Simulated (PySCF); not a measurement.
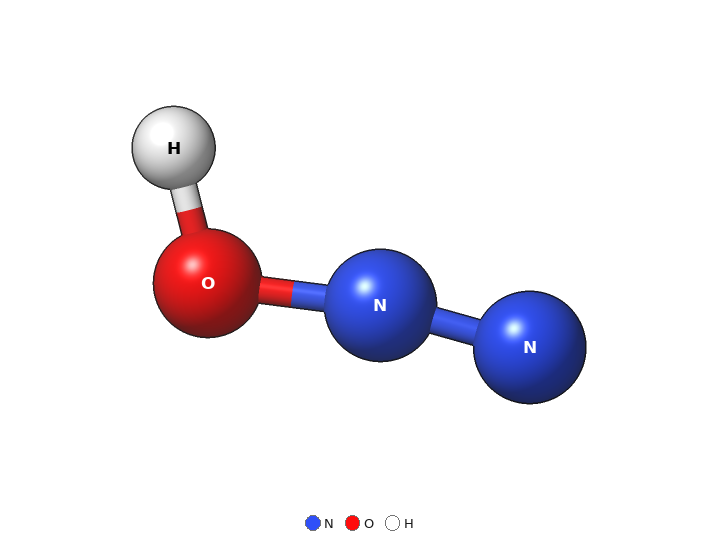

Charge +1, singlet. The computed structure is the end point of a PBE0-D3(BJ)/def2-SVP optimisation. No frequency run is at hand to confirm it as a minimum. Level of theory: PBE0-D3(BJ)/def2-SVP, gas phase (PySCF 2.14.0).

Give the rotational constants at this level.

Answer. 642.897, 11.592, 11.387 GHz.

Time and hardware: the PBE0-D3(BJ)/def2-SVP geometry optimisation behind this (4 atoms in its input) needed 3.5 s of wall time on one thread of Arm Neoverse V1, with a peak memory of 0.25 GiB. The host was shared, so the time is rough.
